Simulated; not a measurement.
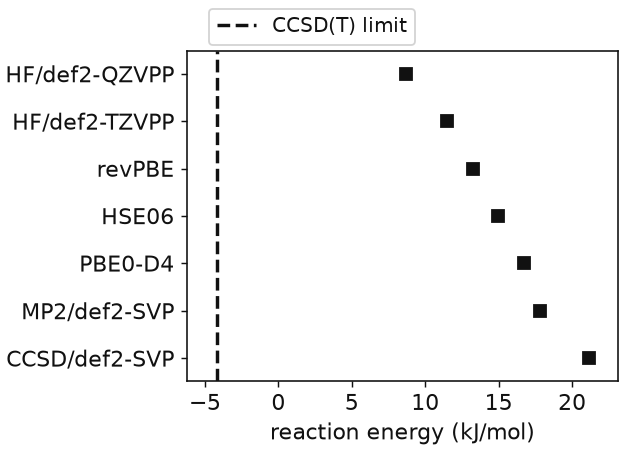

Electronic reaction energy of MgH₂ ([MgH2]) + CH₇BOSi₂ (OB1[SiH2]C1[SiH3]) → MgH₂O ([OH][MgH]) + CH₇BSi₂ ([SiH3]C1B[SiH2]1) (SMILES in brackets) at several levels (functionals in def2-TZVPP unless a basis is named), isolated molecules at PBE0-D4 triple-zeta geometries, minima by their frequencies, no zero-point or thermal terms. The line is frozen-core CCSD(T) at the basis limit (MP2 extrapolated from triple and quadruple zeta, plus CCSD(T) less MP2 in a smaller set). No dispersion term is added to revPBE and HSE06. The distance of MP2/def2-SVP and CCSD/def2-SVP to the limit includes basis error. The limit lies 12.3 kJ/mol from CCSD(T)/def2-TZVPP, so the line itself is uncertain by a part of that.

Which level comes closest to the line (CCSD(T) limit), and which misses most?

Answer. Closest HF/def2-QZVPP (8.7 kJ/mol), against −4.2 kJ/mol; farthest CCSD/def2-SVP (21.1 kJ/mol).

What do zero-point energy and temperature add?

Answer. Zero-point change 1.3 kJ/mol; at 298.15 K and 1 bar the CCSD(T) limit plus thermal terms gives an enthalpy of reaction of −1.1 and a free energy of −10.7 kJ/mol (harmonic PBE0-D4 modes, ideal gas).

Caveats: outer-core shells are correlated without core-valence functions, which makes the correlated values less sure.
